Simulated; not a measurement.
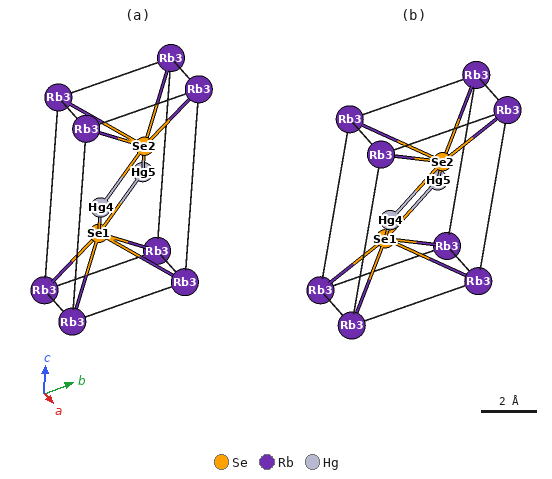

The structure of solid RbHg2Se2 (a generated structure, set up in I4/mmm) before (left) and after (right) a relaxation, at one scale.

The picture is a ball-and-stick view of the cell of the calculation, seen slightly off an axis.

The start is a swapped structure.

Level of theory: DFT, PAW plane waves, PBE. Settings: plane-wave cutoff 420 eV; k-point mesh 7 × 7 × 7; occupations fermi dirac; smearing width 0.1 eV; no spin polarisation; cell and atoms relaxed; force threshold 0.03 eV/Å; at most 60 steps.

Question: Summarise the run.

Answer: The energy falls by 102 meV per atom in 7 accepted moves (9 points after the start). The largest force component goes from 1 to 0.0099 eV/Å. Pressure: 5.43 GPa at the start and −0.05 GPa at the end. At 2 points the geometry stayed and the basis and grid were re-selected for the new cell (energy shift of 1.3 meV per atom at most each time). The largest moves relative to the cell, 0.015 Å, are those of Se1 and Se2. Se2 goes along [1 1 −2]. Hg and Rb stay in place. The drawn cell changes as follows: a = b 4.398 → 4.943 Å (+12.4 %), c 8.199 → 7.547 Å (−8.0 %), α 74.4° → 70.9°, β 74.4° → 70.9°; the volume changes by +11.4 %. Among the contacts that change: Se1–Rb3 3.766 → 3.972 Å, Se1–Hg4 2.761 → 2.869 Å. Bond angles that change, for instance: Se1–Hg4–Se1 105.6° → 119.0°, Se1–Hg4–Se2 111.4° → 104.9°. The space group stays I4/mmm (No. 139). The run took about 8 core-minutes on a shared host.
